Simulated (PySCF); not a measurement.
# CH₈GeOSi₂: core binding energies at several levels of theory, part 2 of 4

PySCF 2.14.0. Atoms count from 0. Earlier steps stand in the parts before.

### Step 5. X-ray photoelectron lines: PBE0, X2C

What the job is given:

```
{"job": {"kind": "xps", "xc": "PBE0"}, "charge": 0, "multiplicity": 1}
C      0.469700    -1.515670     0.072799
O      1.355664    -0.638989     0.725399
Ge     1.451461     1.060795     0.114381
Si    -0.879769     1.439596    -0.283168
Si    -1.329843    -0.832048     0.107037
H      0.508363    -2.490697     0.589410
H      0.765569    -1.711767    -0.979262
H      2.152939     1.832501     1.240762
H      2.315411     1.062319    -1.168150
H     -1.490611     2.376516     0.705726
H     -1.169556     1.895507    -1.676152
H     -2.201089    -1.482906    -0.920930
H     -1.935218    -1.019438     1.460983
```

Level: delta-SCF UKS PBE0, pcX-2 on the ionised atom, pcseg-1 elsewhere, spin-free X2C.

Output:

```text
ground state, core basis on atom 0 (C), 162 functions
  cycle   1  E = -2791.54009046  |g| = 6.13e-01
  cycle   2  E = -2791.26510102  |g| = 1.29e+00
  cycle   3  E = -2791.61767121  |g| = 5.49e-02
  cycle   4  E = -2791.61829538  |g| = 2.26e-02
  cycle   5  E = -2791.61844127  |g| = 4.91e-03
  cycle   6  E = -2791.61844959  |g| = 8.23e-04
  cycle   7  E = -2791.61845064  |g| = 4.08e-04
  E(ground) = -2791.62162995 Eh
hole in C 1s of atom 0
  cycle   1  E = -2780.35313690  |g| = 1.52e+00
  cycle   2  E = -2779.56993106  |g| = 1.89e+00
  cycle   3  E = -2780.88824174  |g| = 2.89e-01
  cycle   4  E = -2780.92472239  |g| = 6.08e-02
  cycle   5  E = -2780.92643126  |g| = 2.60e-02
  cycle   6  E = -2780.92669985  |g| = 8.21e-03
  cycle   7  E = -2780.92673240  |g| = 2.32e-03
  cycle   8  E = -2780.92673855  |g| = 9.71e-04
  cycle   9  E = -2780.92674084  |g| = 2.67e-04
  E(ion) = -2780.93007804 Eh   <S^2> = 0.7657   hole on atom = 1.000   binding energy = 290.932 eV
ground state, core basis on atom 1 (O), 162 functions
  cycle   1  E = -2791.64647606  |g| = 9.38e-02
  cycle   2  E = -2791.64606836  |g| = 5.99e-02
  cycle   3  E = -2791.64621398  |g| = 5.35e-02
  cycle   4  E = -2791.64670732  |g| = 4.61e-03
  cycle   5  E = -2791.64671148  |g| = 6.70e-04
  cycle   6  E = -2791.64671161  |g| = 1.31e-04
  E(ground) = -2791.65045759 Eh
hole in O 1s of atom 1
  cycle   1  E = -2771.07964358  |g| = 2.25e+00
  cycle   2  E = -2770.63202136  |g| = 2.20e+00
  cycle   3  E = -2771.89004996  |g| = 3.37e-01
  cycle   4  E = -2771.92587709  |g| = 9.25e-02
  cycle   5  E = -2771.93024685  |g| = 2.90e-02
  cycle   6  E = -2771.93066884  |g| = 4.42e-03
  cycle   7  E = -2771.93067853  |g| = 1.55e-03
  cycle   8  E = -2771.93068313  |g| = 4.54e-04
  E(ion) = -2771.93482023 Eh   <S^2> = 0.7592   hole on atom = 1.000   binding energy = 536.490 eV
ground state, core basis on atom 3 (Si), 173 functions
  cycle   1  E = -2791.67890822  |g| = 2.14e-01
  cycle   2  E = -2791.67768543  |g| = 9.94e-02
  cycle   3  E = -2791.67683812  |g| = 1.17e-01
  cycle   4  E = -2791.67953733  |g| = 4.86e-03
  cycle   5  E = -2791.67953846  |g| = 8.01e-04
  cycle   6  E = -2791.67954251  |g| = 1.57e-04
  E(ground) = -2791.68233937 Eh
hole in Si 1s of atom 3
  cycle   1  E = -2722.81911404  |g| = 4.39e+00
  cycle   2  E = -2723.10040917  |g| = 1.97e+00
  cycle   3  E = -2723.62678916  |g| = 6.95e-01
  cycle   4  E = -2723.84681456  |g| = 3.96e-01
  cycle   5  E = -2723.91166702  |g| = 1.57e-01
  cycle   6  E = -2723.92278708  |g| = 1.55e-02
  cycle   7  E = -2723.92289557  |g| = 9.55e-03
  cycle   8  E = -2723.92294331  |g| = 8.67e-04
  cycle   9  E = -2723.92294263  |g| = 3.12e-04
  E(ion) = -2723.92577809 Eh   <S^2> = 0.7521   hole on atom = 1.000   binding energy = 1843.750 eV
hole in Si 2p of atom 3
  cycle   1  E = -2787.42822310  |g| = 1.22e+00
  cycle   2  E = -2787.36065463  |g| = 1.03e+00
  cycle   3  E = -2787.73814733  |g| = 2.69e-01
  cycle   4  E = -2787.76969976  |g| = 1.53e-01
  cycle   5  E = -2787.77833451  |g| = 4.32e-02
  cycle   6  E = -2787.77935088  |g| = 7.43e-03
  cycle   7  E = -2787.77937930  |g| = 1.45e-03
  cycle   8  E = -2787.77938035  |g| = 4.75e-04
  E(ion) = -2787.78219459 Eh   <S^2> = 0.7544   hole on atom = 1.002   binding energy = 106.128 eV
  2p3/2 = 105.906 eV   2p1/2 = 106.522 eV
ground state, core basis on atom 4 (Si), 173 functions
  cycle   1  E = -2791.68081983  |g| = 2.07e-01
  cycle   2  E = -2791.68086480  |g| = 2.10e-02
  cycle   3  E = -2791.68086985  |g| = 1.51e-02
  cycle   4  E = -2791.68090969  |g| = 4.50e-03
  cycle   5  E = -2791.68091020  |g| = 8.53e-04
  cycle   6  E = -2791.68091264  |g| = 1.16e-04
  E(ground) = -2791.68411695 Eh
hole in Si 1s of atom 4
  cycle   1  E = -2722.82698914  |g| = 4.39e+00
  cycle   2  E = -2723.11101368  |g| = 1.97e+00
  cycle   3  E = -2723.65869814  |g| = 6.73e-01
  cycle   4  E = -2723.87190322  |g| = 3.36e-01
  cycle   5  E = -2723.91435833  |g| = 1.45e-01
  cycle   6  E = -2723.92375263  |g| = 1.07e-02
  cycle   7  E = -2723.92383062  |g| = 2.27e-03
  cycle   8  E = -2723.92383402  |g| = 5.71e-04
  cycle   9  E = -2723.92383480  |g| = 2.26e-04
  E(ion) = -2723.92704247 Eh   <S^2> = 0.7521   hole on atom = 1.000   binding energy = 1843.764 eV
hole in Si 2p of atom 4
  cycle   1  E = -2787.43632471  |g| = 1.23e+00
  cycle   2  E = -2787.38060984  |g| = 1.02e+00
  cycle   3  E = -2787.74909715  |g| = 2.41e-01
  cycle   4  E = -2787.77431912  |g| = 1.36e-01
  cycle   5  E = -2787.78062632  |g| = 4.37e-02
  cycle   6  E = -2787.78165335  |g| = 2.70e-03
  cycle   7  E = -2787.78165972  |g| = 1.11e-03
  cycle   8  E = -2787.78166138  |g| = 4.90e-04
  E(ion) = -2787.78483158 Eh   <S^2> = 0.7538   hole on atom = 1.002   binding energy = 106.105 eV
  2p3/2 = 105.886 eV   2p1/2 = 106.502 eV
```

Wall time 63 s (1 thread of Arm Neoverse V2, shared host); peak memory 0.76 GiB.

The holes in one table. −ε is the ground-state orbital energy:

```tsv
hole	stands for	environment	ΔSCF (eV; 2p as the shell's mean)	−ε (eV)	⟨S²⟩
C1s on C0	C0	sp3 CH2 bonded to O and Si	290.93	279.6	0.766
O1s on O1	O1	oxygen bonded to C, Ge, in a 5-membered ring	536.49	522.8	0.759
Si1s on Si3	Si3	silicon bonded to Ge, Si, 2 H, in a 5-membered ring	1843.75	1806.7	0.752
Si2p on Si3	Si3	silicon bonded to Ge, Si, 2 H, in a 5-membered ring	106.11	99.7	0.754
Si1s on Si4	Si4	silicon bonded to C, Si, 2 H, in a 5-membered ring	1843.76	1806.6	0.752
Si2p on Si4	Si4	silicon bonded to C, Si, 2 H, in a 5-membered ring	106.09	99.5	0.754
```

With the spin-orbit splitting: Si3 2p3/2 105.91, 2p1/2 106.52 eV; Si4 2p3/2 105.89, 2p1/2 106.50 eV. The table gives each 2p level as the mean over the whole 2p shell (two parts 2p3/2, one part 2p1/2), which differs a little from the single hole in the log.

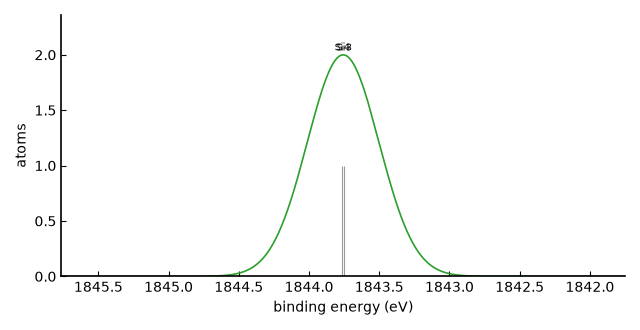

The Si1s photoelectron lines, weighted by the number of atoms. Lines are broadened to a width of 0.60 eV (Gaussian).

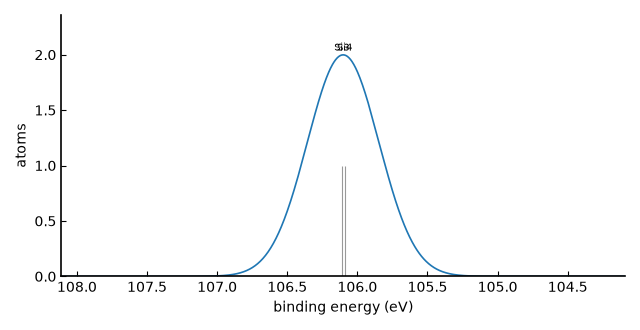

The Si2p photoelectron lines, weighted by the number of atoms. Lines are broadened to a width of 0.60 eV (Gaussian).

### Step 6. X-ray photoelectron lines: PBE, X2C

Settings changed since step 5:

```diff
@@ -1,2 +1,2 @@
-{"job": {"kind": "xps", "xc": "PBE0"}, "charge": 0, "multiplicity": 1}
+{"job": {"kind": "xps", "xc": "PBE"}, "charge": 0, "multiplicity": 1}
 C      0.469700    -1.515670     0.072799
```

With the program's defaults for keys left out, this is: delta-SCF UKS PBE, pcX-2 on the ionised atom, pcseg-1 elsewhere, spin-free X2C.

Output:

```text
ground state, core basis on atom 0 (C), 162 functions
  cycle   1  E = -2791.40388873  |g| = 7.17e-01
  cycle   2  E = -2789.91007764  |g| = 2.57e+00
  cycle   3  E = -2791.50833864  |g| = 1.37e-01
  cycle   4  E = -2791.51076937  |g| = 1.19e-01
  cycle   5  E = -2791.51477883  |g| = 2.81e-02
  cycle   6  E = -2791.51500741  |g| = 8.46e-03
  cycle   7  E = -2791.51502499  |g| = 2.38e-03
  cycle   8  E = -2791.51502725  |g| = 3.96e-04
  E(ground) = -2791.51939831 Eh
hole in C 1s of atom 0
  cycle   1  E = -2780.26185381  |g| = 1.53e+00
  cycle   2  E = -2777.28443276  |g| = 2.75e+00
  cycle   3  E = -2780.31367521  |g| = 1.05e+00
  cycle   4  E = -2780.67429284  |g| = 6.57e-01
  cycle   5  E = -2780.82629913  |g| = 1.49e-01
  cycle   6  E = -2780.83581883  |g| = 3.89e-02
  cycle   7  E = -2780.83687828  |g| = 1.19e-02
  cycle   8  E = -2780.83698146  |g| = 1.60e-03
  cycle   9  E = -2780.83698404  |g| = 4.49e-04
  E(ion) = -2780.84157657 Eh   <S^2> = 0.7626   hole on atom = 1.000   binding energy = 290.558 eV
ground state, core basis on atom 1 (O), 162 functions
  cycle   1  E = -2791.54217869  |g| = 1.18e-01
  cycle   2  E = -2791.54028640  |g| = 1.11e-01
  cycle   3  E = -2791.54063087  |g| = 1.02e-01
  cycle   4  E = -2791.54251085  |g| = 1.08e-02
  cycle   5  E = -2791.54254070  |g| = 1.78e-03
  cycle   6  E = -2791.54254076  |g| = 4.96e-04
  E(ground) = -2791.54765675 Eh
hole in O 1s of atom 1
  cycle   1  E = -2770.98066481  |g| = 2.26e+00
  cycle   2  E = -2769.16648409  |g| = 2.86e+00
  cycle   3  E = -2771.54263699  |g| = 7.10e-01
  cycle   4  E = -2771.69256449  |g| = 4.88e-01
  cycle   5  E = -2771.82772651  |g| = 1.27e-01
  cycle   6  E = -2771.83328476  |g| = 2.18e-02
  cycle   7  E = -2771.83350160  |g| = 8.93e-03
  cycle   8  E = -2771.83356952  |g| = 1.06e-03
  cycle   9  E = -2771.83357057  |g| = 2.43e-04
  E(ion) = -2771.83919444 Eh   <S^2> = 0.7575   hole on atom = 1.000   binding energy = 536.295 eV
ground state, core basis on atom 3 (Si), 173 functions
  cycle   1  E = -2791.57627129  |g| = 2.71e-01
  cycle   2  E = -2791.57327978  |g| = 1.39e-01
  cycle   3  E = -2791.56534315  |g| = 2.39e-01
  cycle   4  E = -2791.57691238  |g| = 1.39e-02
  cycle   5  E = -2791.57695129  |g| = 3.83e-03
  cycle   6  E = -2791.57695675  |g| = 8.09e-04
  cycle   7  E = -2791.57695573  |g| = 4.01e-04
  E(ground) = -2791.58084611 Eh
hole in Si 1s of atom 3
  cycle   1  E = -2722.74971830  |g| = 4.42e+00
  cycle   2  E = -2720.05757593  |g| = 3.06e+00
  cycle   3  E = -2713.41634964  |g| = 3.31e+00
  cycle   4  E = -2723.68186206  |g| = 5.50e-01
  cycle   5  E = -2723.69288876  |g| = 5.52e-01
  cycle   6  E = -2723.85684035  |g| = 1.04e-01
  cycle   7  E = -2723.86110191  |g| = 5.21e-02
  cycle   8  E = -2723.86225368  |g| = 1.05e-02
  cycle   9  E = -2723.86234551  |g| = 3.39e-03
  cycle  10  E = -2723.86235215  |g| = 1.46e-03
  cycle  11  E = -2723.86235449  |g| = 1.88e-04
  E(ion) = -2723.86628450 Eh   <S^2> = 0.7516   hole on atom = 1.000   binding energy = 1842.607 eV
hole in Si 2p of atom 3
  cycle   1  E = -2787.33485214  |g| = 1.23e+00
  cycle   2  E = -2786.28291117  |g| = 1.72e+00
  cycle   3  E = -2787.39066925  |g| = 7.59e-01
  cycle   4  E = -2787.65531238  |g| = 2.90e-01
  cycle   5  E = -2787.67506999  |g| = 1.44e-01
  cycle   6  E = -2787.68860908  |g| = 3.45e-02
  cycle   7  E = -2787.68912229  |g| = 1.02e-02
  cycle   8  E = -2787.68918384  |g| = 1.70e-03
  cycle   9  E = -2787.68918468  |g| = 3.13e-04
  E(ion) = -2787.69308757 Eh   <S^2> = 0.7526   hole on atom = 1.002   binding energy = 105.791 eV
  2p3/2 = 105.564 eV   2p1/2 = 106.187 eV
ground state, core basis on atom 4 (Si), 173 functions
  cycle   1  E = -2791.57822334  |g| = 2.66e-01
  cycle   2  E = -2791.57820900  |g| = 3.82e-02
  cycle   3  E = -2791.57805091  |g| = 3.89e-02
  cycle   4  E = -2791.57835185  |g| = 1.56e-02
  cycle   5  E = -2791.57839932  |g| = 4.13e-03
  cycle   6  E = -2791.57840245  |g| = 5.13e-04
  cycle   7  E = -2791.57840181  |g| = 1.91e-04
  E(ground) = -2791.58281696 Eh
hole in Si 1s of atom 4
  cycle   1  E = -2722.75723589  |g| = 4.42e+00
  cycle   2  E = -2722.04863723  |g| = 2.59e+00
  cycle   3  E = -2722.62866267  |g| = 1.36e+00
  cycle   4  E = -2723.59881112  |g| = 7.74e-01
  cycle   5  E = -2723.75288781  |g| = 4.69e-01
  cycle   6  E = -2723.86050598  |g| = 6.18e-02
  cycle   7  E = -2723.86285237  |g| = 2.34e-02
  cycle   8  E = -2723.86319470  |g| = 6.29e-03
  cycle   9  E = -2723.86321393  |g| = 2.03e-03
  cycle  10  E = -2723.86321609  |g| = 5.99e-04
  cycle  11  E = -2723.86321655  |g| = 8.55e-05
  E(ion) = -2723.86764176 Eh   <S^2> = 0.7516   hole on atom = 1.000   binding energy = 1842.624 eV
hole in Si 2p of atom 4
  cycle   1  E = -2787.34259219  |g| = 1.24e+00
  cycle   2  E = -2786.65461891  |g| = 1.52e+00
  cycle   3  E = -2787.53304844  |g| = 5.41e-01
  cycle   4  E = -2787.65328647  |g| = 3.08e-01
  cycle   5  E = -2787.68110456  |g| = 1.27e-01
  cycle   6  E = -2787.69118454  |g| = 1.67e-02
  cycle   7  E = -2787.69133161  |g| = 6.20e-03
  cycle   8  E = -2787.69135005  |g| = 2.33e-03
  cycle   9  E = -2787.69135317  |g| = 4.32e-04
  E(ion) = -2787.69572800 Eh   <S^2> = 0.7524   hole on atom = 1.002   binding energy = 105.773 eV
  2p3/2 = 105.551 eV   2p1/2 = 106.174 eV
```

Wall time 28 s (1 thread of Arm Neoverse V2, shared host); peak memory 0.67 GiB.

Binding energies by hole, beside the orbital energy of the ground state; the difference holds orbital relaxation and, for a density functional, its self-interaction error:

```tsv
hole	stands for	environment	ΔSCF (eV; 2p as the shell's mean)	−ε (eV)	⟨S²⟩
C1s on C0	C0	sp3 CH2 bonded to O and Si	290.56	270.3	0.763
O1s on O1	O1	oxygen bonded to C, Ge, in a 5-membered ring	536.29	510.5	0.757
Si1s on Si3	Si3	silicon bonded to Ge, Si, 2 H, in a 5-membered ring	1842.61	1783.6	0.752
Si2p on Si3	Si3	silicon bonded to Ge, Si, 2 H, in a 5-membered ring	105.77	94.2	0.753
Si1s on Si4	Si4	silicon bonded to C, Si, 2 H, in a 5-membered ring	1842.62	1783.4	0.752
Si2p on Si4	Si4	silicon bonded to C, Si, 2 H, in a 5-membered ring	105.76	94.0	0.752
```

With the spin-orbit splitting: Si3 2p3/2 105.56, 2p1/2 106.19 eV; Si4 2p3/2 105.55, 2p1/2 106.17 eV. The table gives each 2p level as the mean over the whole 2p shell (two parts 2p3/2, one part 2p1/2), which differs a little from the single hole in the log.

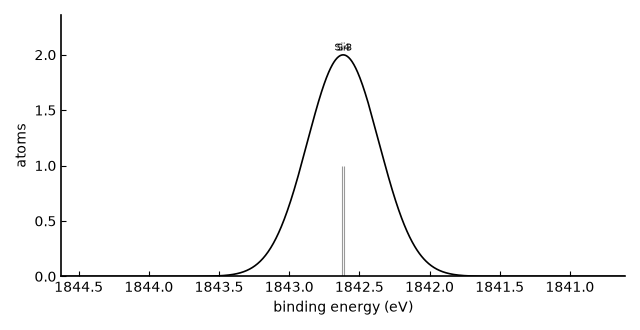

The Si1s photoelectron lines, weighted by the number of atoms. Lines are broadened to a width of 0.60 eV (Gaussian).

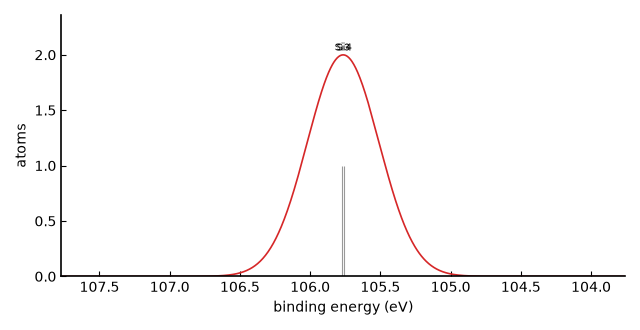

The Si2p photoelectron lines, weighted by the number of atoms. Lines are broadened to a width of 0.60 eV (Gaussian).

(Continued in part 3 of 4.)
